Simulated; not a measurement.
## Single-point calculation, with input and output: CrO3 (charge +1)

- system: CrO3 (chromic anhydride), charge +1, multiplicity 2
- method: r2SCAN0/def2-SVP, UKS

The run did not end well. The geometry is that of the parent species in another charge or spin state. The geometry comes from this level: PBE0-D4/def2-TZVP.

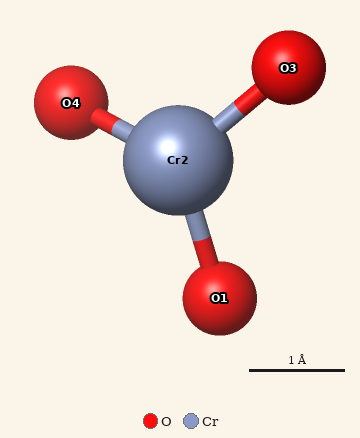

*The structure (ball-and-stick view, seen at a tilt; atoms are numbered from 1 in the order of the input). Sticks mark near contacts.*

Bond lengths as drawn: Cr–O 1.56 Å.

**The input**
```yaml
crystal:
  periodic: [false, false, false]
  atoms:
    - {symbol: O, position_ang: [-1.163680, -0.584640, 0.796540]}
    - {symbol: Cr, position_ang: [0.035750, 0.194420, 0.166920]}
    - {symbol: O, position_ang: [1.408990, -0.550380, 0.205610]}
    - {symbol: O, position_ang: [-0.281060, 0.940610, -1.169070]}
basis:
  gaussian:
    orbitals: def2-SVP
total_charge: 1
magnetization:
  spin_polarized: true
  initial_magnetization: 1
hamiltonian:
  xc: {name: r2SCAN0}
accuracy: high
output:
  orbitals: {seedname: orbitals}
```

Machine: 1 thread of Arm Neoverse V1, 24 GiB of memory available, shared host.

Launched with:
```bash
dft run in.yaml --threads 1 --pin off --max-ram 3480MiB --events-out events.jsonl --progress --plain --runs-dir runs
```

**What the program printed**
```
Functional definition: r2SCAN0
  name "r2SCAN0"
  parameter a = 0.25
  parameter k0 = 0.174
  parameter k1 = 0.065
  parameter a1 = 4.9479
  exchange = (1 - a)*r2scan_x(k0 = k0, k1 = k1, a1 = a1) + a*exact_x
  correlation = r2scan_c
1641 factors; integrals over basis functions are off by at most 4.0e-9 eV
mean field evaluation 1: about -34519.9770 eV, gradient 6.7e1 eV
mean field evaluation 2: about -34242.1763 eV, gradient 2.6e2 eV
mean field evaluation 4: about -34533.3375 eV, gradient 1.2e1 eV
mean field evaluation 8: about -34533.9111 eV, gradient 1.2e0 eV
mean field evaluation 16: about -34534.0798 eV, gradient 2.9e-1 eV
mean field evaluation 32: about -34534.2489 eV, gradient 2.8e-8 eV
mean field evaluation 64: about -34460.3236 eV, gradient 1.1e2 eV
mean field evaluation 96: about -34482.5023 eV, gradient 1.0e2 eV
mean field evaluation 128: about -34534.0674 eV, gradient 4.9e-1 eV
mean field evaluation 160: about -34523.5059 eV, gradient 4.8e1 eV
mean field evaluation 192: about -34534.2488 eV, gradient 2.5e-3 eV
mean field evaluation 224: about -34533.0564 eV, gradient 1.5e-1 eV
mean field evaluation 256: about -34533.0785 eV, gradient 2.7e0 eV
mean field evaluation 288: about -34533.0644 eV, gradient 3.3e-1 eV
mean field evaluation 320: about -34532.8931 eV, gradient 5.3e0 eV
```

**What the run reported**

- outcome: stopped at the time limit
- wall time: 4.5 min
- peak memory: 0.61 GiB

**What went wrong**

The run was cut off by its time limit, so the output is incomplete.
